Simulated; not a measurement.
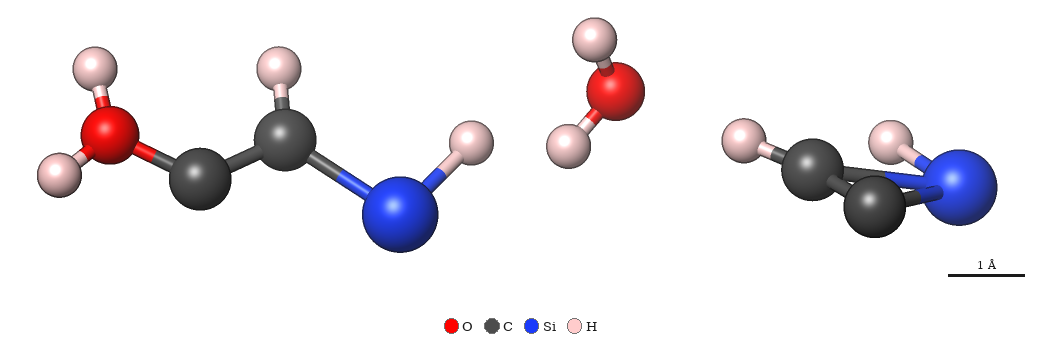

Two geometries of C2H4OSi, drawn at one scale. One is the start of a relaxation, the other its converged end. The picture is a ball-and-stick view, seen at a tilt.

All numbers below come from an electronic-structure code, RKS PBE-D4/def2-SVP. (force threshold 0.03 eV/Å; at most 250 steps)

Question: Which one is relaxed?

Answer: The right one is the relaxed one. A C atom moves most after the best rigid fit: 2.36 Å. Largest moves by element: C 2.36 Å, H 1.47 Å, O 1.06 Å, Si 0.66 Å. Among the contacts that change: C–O 1.337 → 4.309 Å, C–Si 2.709 → 1.931 Å, C–Si 1.843 → 2.079 Å, C–C 1.346 → 1.293 Å. Bonds break, among them: C–O (1.34 → 4.31 Å). Among the angles between lasting bonds that change: C–C–Si 115.4° → 65.1°, C–C–H 117.3° → 163.2°, C–Si–H 96.1° → 69.6°. After 35 accepted moves (40 points after the start) the energy has fallen by 198.4 kJ/mol. Largest force component: 5.2 eV/Å at the start, 0.022 eV/Å at the end. The line search rejected the trial steps at points 10, 17, 23, 27, 32 of the run, counted from 0. The run took 53 s on 2 threads of Arm Neoverse V1, on a shared host.
